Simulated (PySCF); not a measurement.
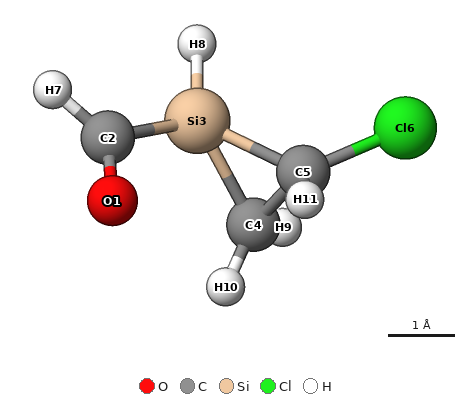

Fig. 1: The structure (ball-and-stick view, seen at a tilt; atoms are numbered from 1 in the order of the input). Bond lengths as drawn: C–C 1.52 Å, C–Cl 1.76 Å, C–H 1.10 to 1.12 Å, C–O 1.21 Å, C–Si 1.87 to 1.91 Å and H–Si 1.48 Å.

# Two runs on C$_{3}$H$_{5}$ClOSi

System: C$_{3}$H$_{5}$ClOSi.
Method of the first run: TDDFT LDA/def2-SVPD, vertical, gas phase, core orbitals frozen in the response (PySCF 2.14.0).

The geometry comes from this level: PBE0-D3(BJ)/def2-SVP. Text and figures count atoms from 1; the logs count them from 0 in places.

## The input, the first run
```
{"job": {"kind": "uv", "xc": "LDA", "basis": "def2-SVPD", "ip": true}, "charge": 0, "multiplicity": 1}
O      1.847748     0.662465    -0.994225
C      1.652397    -0.296585    -0.287391
Si    -0.100573    -0.550466     0.428997
C     -1.440584     0.263056    -0.591755
C     -1.010143     1.083294     0.607858
Cl    -2.190591     1.357719     1.888382
H      2.488333    -1.008344    -0.049213
H     -0.408041    -1.689324     1.326458
H     -2.444167    -0.172993    -0.541068
H     -1.175309     0.666033    -1.576206
H     -0.433650     1.988760     0.386770
```

The first line tells a small driver script what to run in PySCF; the rest is the geometry in Å.

Launched with:
```bash
OMP_NUM_THREADS=1 python <driver script> task.json out
```

Hardware: 1 CPU thread, shared host.

## Output (the first run)
```
coarse grid: 10696 points
cycle   1  E = -937.3014981832  dE =  6.497e-01  |g| = 8.053e-01  |ddm| = 4.576e+00
cycle   2  E = -935.8036228695  dE =  1.498e+00  |g| = 2.622e+00  |ddm| = 3.130e+00
cycle   3  E = -937.4209042359  dE = -1.617e+00  |g| = 3.086e-01  |ddm| = 2.715e+00
cycle   4  E = -937.4285121101  dE = -7.608e-03  |g| = 2.794e-01  |ddm| = 7.045e-01
cycle   5  E = -937.4489131294  dE = -2.040e-02  |g| = 7.534e-02  |ddm| = 3.851e-01
cycle   6  E = -937.4504173220  dE = -1.504e-03  |g| = 2.522e-02  |ddm| = 1.108e-01
cycle   7  E = -937.4505782380  dE = -1.609e-04  |g| = 7.038e-03  |ddm| = 3.763e-02
cycle   8  E = -937.4505914481  dE = -1.321e-05  |g| = 1.390e-03  |ddm| = 1.221e-02
cycle   9  E = -937.4505919423  dE = -4.941e-07  |g| = 3.851e-04  |ddm| = 3.118e-03
final grid: 95368 points
cycle  10  E = -937.5752887046  dE = -2.655e-05  |g| = 2.108e-03  |ddm| = 7.472e-02
cycle  11  E = -937.5752853852  dE =  3.319e-06  |g| = 4.302e-03  |ddm| = 6.346e-03
cycle  12  E = -937.5752894798  dE = -4.095e-06  |g| = 1.088e-03  |ddm| = 4.223e-03
cycle  13  E = -937.5752897136  dE = -2.338e-07  |g| = 4.524e-04  |ddm| = 1.332e-03
cycle  14  E = -937.5752897558  dE = -4.223e-08  |g| = 1.671e-04  |ddm| = 6.428e-04
cycle  15  E = -937.5752897645  dE = -8.678e-09  |g| = 5.252e-05  |ddm| = 2.774e-04
cycle  16  E = -937.5752897652  dE = -7.224e-10  |g| = 1.235e-05  |ddm| = 8.132e-05
converged SCF energy = -937.5752897652

Static polarisability (au): isotropic 89.513, principal 68.901 79.187 120.453

Singlet excitations
state   eV       nm        f      main configurations
  1   2.9493    420.4   0.00633   H->L 0.92, H-1->L 0.08
  2   3.4811    356.2   0.11244   H-1->L 0.86
  3   3.9087    317.2   0.00763   H-2->L 0.96
  4   4.8386    256.2   0.00945   H-3->L 0.95
  5   5.0485    245.6   0.01352   H->L+1 0.92
  6   5.4100    229.2   0.00744   H-1->L+1 0.90
  7   5.5841    222.0   0.01054   H->L+2 0.80, H->L+3 0.09
  8   5.6915    217.8   0.02294   H->L+3 0.75, H-1->L+2 0.10
  9   5.8087    213.4   0.03913   H-1->L+2 0.62, H-4->L 0.15, H->L+3 0.10
 10   5.9701    207.7   0.00514   H-4->L 0.78

Triplet excitations (Tamm-Dancoff, eV): 2.4127 2.7024 3.7769 4.6193
Vertical ionisation energy (delta-SCF) = 8.8041 eV
Vertical electron affinity (delta-SCF) = 0.5678 eV
```

For the second run the input was changed thus:
```diff
-"xc": "LDA"
+"xc": "PBE"
```

Predict how the results change.

The total energies belong to different methods, so their difference says nothing on which is more stable or more accurate. The HOMO goes from −6.04 to −5.92 eV. The LUMO goes from −3.40 to −3.18 eV. The dipole moment goes from 2.00 to 1.96 D. The lowest excitation goes from 2.95 to 3.03 eV. The strongest computed line goes from 3.48 to 3.55 eV (the strongest in each run, whichever transition that is). The functional changes from LDA to PBE. The SCF takes 17 iterations against 16.

## Output (the second run)
```
coarse grid: 10696 points
cycle   1  E = -940.9565907170  dE =  6.584e-01  |g| = 8.058e-01  |ddm| = 4.609e+00
cycle   2  E = -939.4717498579  dE =  1.485e+00  |g| = 2.612e+00  |ddm| = 3.193e+00
cycle   3  E = -941.0779051391  dE = -1.606e+00  |g| = 2.952e-01  |ddm| = 2.771e+00
cycle   4  E = -941.0847065104  dE = -6.801e-03  |g| = 2.686e-01  |ddm| = 7.039e-01
cycle   5  E = -941.1037569614  dE = -1.905e-02  |g| = 7.117e-02  |ddm| = 3.839e-01
cycle   6  E = -941.1051054781  dE = -1.349e-03  |g| = 2.400e-02  |ddm| = 1.080e-01
cycle   7  E = -941.1052526521  dE = -1.472e-04  |g| = 6.425e-03  |ddm| = 3.644e-02
cycle   8  E = -941.1052637019  dE = -1.105e-05  |g| = 1.320e-03  |ddm| = 1.149e-02
cycle   9  E = -941.1052641518  dE = -4.500e-07  |g| = 3.691e-04  |ddm| = 3.005e-03
final grid: 95368 points
cycle  10  E = -941.2580743390  dE =  1.513e-05  |g| = 1.674e-02  |ddm| = 8.775e-02
cycle  11  E = -941.2575802272  dE =  4.941e-04  |g| = 5.008e-02  |ddm| = 5.616e-02
cycle  12  E = -941.2581308377  dE = -5.506e-04  |g| = 4.558e-03  |ddm| = 4.435e-02
cycle  13  E = -941.2581355554  dE = -4.718e-06  |g| = 1.034e-03  |ddm| = 5.057e-03
cycle  14  E = -941.2581358912  dE = -3.358e-07  |g| = 4.096e-04  |ddm| = 1.874e-03
cycle  15  E = -941.2581359321  dE = -4.088e-08  |g| = 8.754e-05  |ddm| = 4.942e-04
cycle  16  E = -941.2581359346  dE = -2.485e-09  |g| = 1.946e-05  |ddm| = 1.862e-04
cycle  17  E = -941.2581359347  dE = -1.244e-10  |g| = 6.647e-06  |ddm| = 4.342e-05
converged SCF energy = -941.2581359347

Static polarisability (au): isotropic 88.467, principal 68.119 78.393 118.888

Singlet excitations
state   eV       nm        f      main configurations
  1   3.0262    409.7   0.00642   H->L 0.90, H-1->L 0.10
  2   3.5475    349.5   0.11300   H-1->L 0.84, H->L 0.09
  3   3.9963    310.2   0.00779   H-2->L 0.96
  4   4.9097    252.5   0.00921   H-3->L 0.95
  5   5.1025    243.0   0.01387   H->L+1 0.91
  6   5.4335    228.2   0.00834   H-1->L+1 0.90
  7   5.6386    219.9   0.00975   H->L+2 0.80, H->L+3 0.09
  8   5.7504    215.6   0.02541   H->L+3 0.75, H-1->L+2 0.09
  9   5.8632    211.5   0.04493   H-1->L+2 0.68, H-4->L 0.08, H-1->L+3 0.08
 10   6.0119    206.2   0.02910   H->L+4 0.73, H-4->L 0.13

Triplet excitations (Tamm-Dancoff, eV): 2.4115 2.7208 3.8445 4.6791
Vertical ionisation energy (delta-SCF) = 8.6474 eV
Vertical electron affinity (delta-SCF) = 0.4170 eV
```

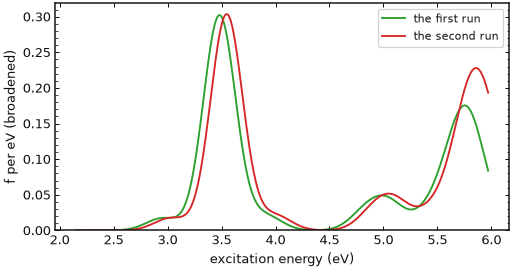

Fig. 2: Absorption of the two runs from their computed states, each broadened by a Gaussian of 0.35 eV full width; the range ends where the shorter list of states ends.

## The two runs side by side

```csv
quantity,the first run,the second run
outcome,converged,converged
total energy (hartree),−937.575290,−941.258136
HOMO (eV),−6.04,−5.92
LUMO (eV),−3.40,−3.18
dipole moment (D),2.00,1.96
lowest excitation (eV),2.95,3.03
SCF iterations,16,17
strongest computed line (eV),3.48,3.55
basis functions,174,174
wall time (shared host),98 s,2.3 min
```

Hardware for the timed runs behind this: one thread of Arm Neoverse V1. The machines were shared with other jobs.
